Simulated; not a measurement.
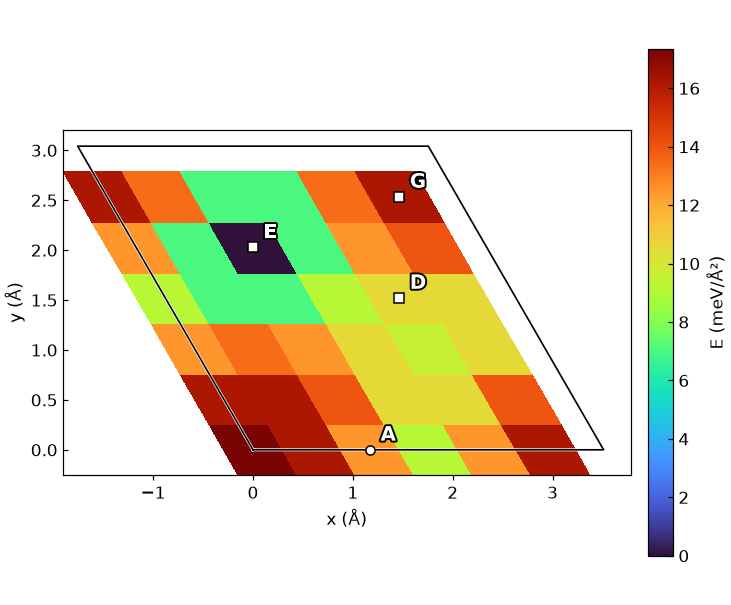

A bilayer of two PdS₂ sheets of the 1T type (6 atoms in the cell). 
- The upper layer of a bilayer is slid over the lower one; relaxed at each slide: the heights of all atoms; the origin of the map has S6 above S2.
- Places are given modulo a cell vector. The map is drawn in real space over the plane of the slide.
- The grid has 6 × 6 points; 10 points were computed and 26 follow by symmetry.
- Energies are in meV/Å², from the lowest grid point.
- The relaxed layer distance jumps between some neighbouring points.
- The calculation used an electronic-structure code, DFT PBE+D3(BJ), scalar-relativistic, plane waves, PAW. Settings: cutoff 420 eV, k-mesh 9×9×1, gaussian smearing 0.05 eV, no spin polarisation.

In the figure: one coloured cell a grid point, the outline of one cell of the plane, lettered points.

Q: Rank the lettered points by energy, lowest first.

A: E (0.0 meV/Å²), D (10.6 meV/Å²), A (12.5 meV/Å²), G (16.2 meV/Å²).

A run of the calculation behind this (6 atoms in its input) took 23 min of wall time on one thread of Arm Neoverse V1. The command was `dft run input.yaml --threads 1 --pin off --max-ram 3072MiB --backend cpu --events-out ev --progress --plain --runs-dir out`. The host was shared, and the program was a development build.
